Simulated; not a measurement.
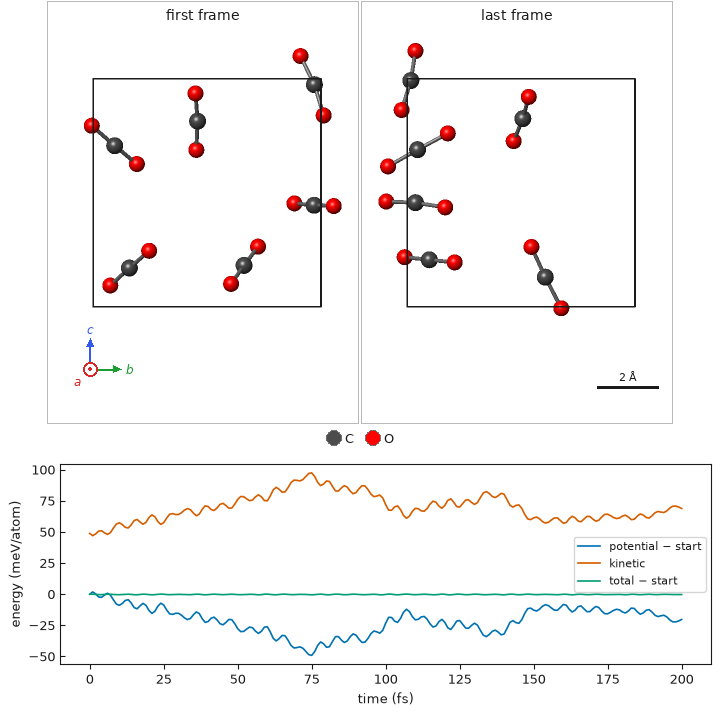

Molecular dynamics of a periodic cell with 6 CO2 at 1.007 g/cm³, 200 fs long. It starts from the last geometry of an earlier run, with fresh velocities. A ball-and-stick model of the simulation cell, seen along the a axis.

These are results of DFT PBE-D3(BJ), scalar-relativistic, plane waves, PAW, not measurements. Set-up: plane-wave cutoff 150 eV; k-point mesh 1 × 1 × 1; Fermi-Dirac smearing 0.05 eV; constant energy (NVE); velocities drawn for 400 K; time step 1 fs.

### Check the integration.

The total energy stays between −0.48 and 0.13 meV per atom of its start. A straight-line fit has a slope that amounts to −0.019 meV per atom over 200 fs (under 0.1 % of the mean kinetic energy), and the ripple about it is 1.4 % of the kinetic energy's fluctuation. With a drift under 2 % and a ripple under 7 %, the integration is accurate. The plane-wave cutoff is below what these potentials need, so energies and forces are off. The mean temperature in the second half is 549 K (standard deviation 53 K). The potential energy still changes at the end, so equilibrium isn't shown. The potential energy in the second half lies on average 18.4 meV per atom below the first frame.

Limits of the set-up: the cutoff lies below the recommended one; the periodic images lie only 7.6 Å apart, so the values are limited by the cell's size.

The PBE-D3(BJ) dynamics run behind this (18 atoms in its input) took 1.8 min on one thread of Arm Neoverse V1, with a peak memory of 0.27 GiB. Launch command: `dft run input.yaml --threads 1 --pin off --max-ram 3072MiB --backend cpu --events-out ev --progress --plain --runs-dir out`. The host was shared with other jobs. The program was a development build.
